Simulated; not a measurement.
# Atomic motion in the optical modes of GeCl₂

GeCl₂, trigonal, space group P3̄m1 (No. 164), a = 3.852 Å and c = 6.294 Å. The arrows show how the atoms move in two of the vibrations at the zone centre; half a period later all arrows turn round. Modes computed with PBEsol by linear response, at the computed lattice constants.

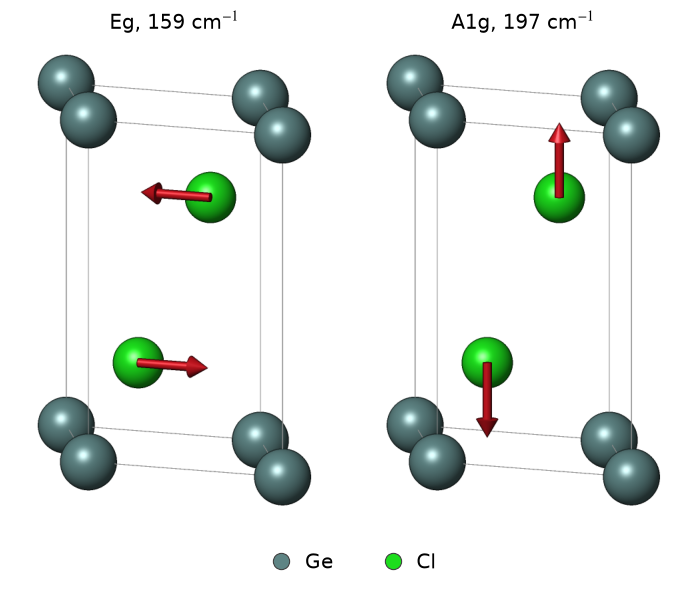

The Eg mode at 159 cm⁻¹ is twofold, so the motion can also point elsewhere; in it only Cl atoms move. It is seen in Raman scattering. The A1g mode at 197 cm⁻¹: only Cl atoms move. It is seen in Raman scattering.

Away from the zone centre this structure has imaginary frequencies with PBEsol, so it isn't stable at this level.

This is a hypothetical crystal: its structure was drawn up for calculations, not measured. Its layers are held together partly by dispersion forces, which PBEsol leaves out, so spacings and soft modes between them are uncertain.

Measured cost: 4.6 min on 4 threads of Arm Neoverse V2, shared host (DFPT phonons and Raman tensors, PBEsol, GeCl2, 3 atoms, k-mesh 9×9×4, cutoff 420 eV).
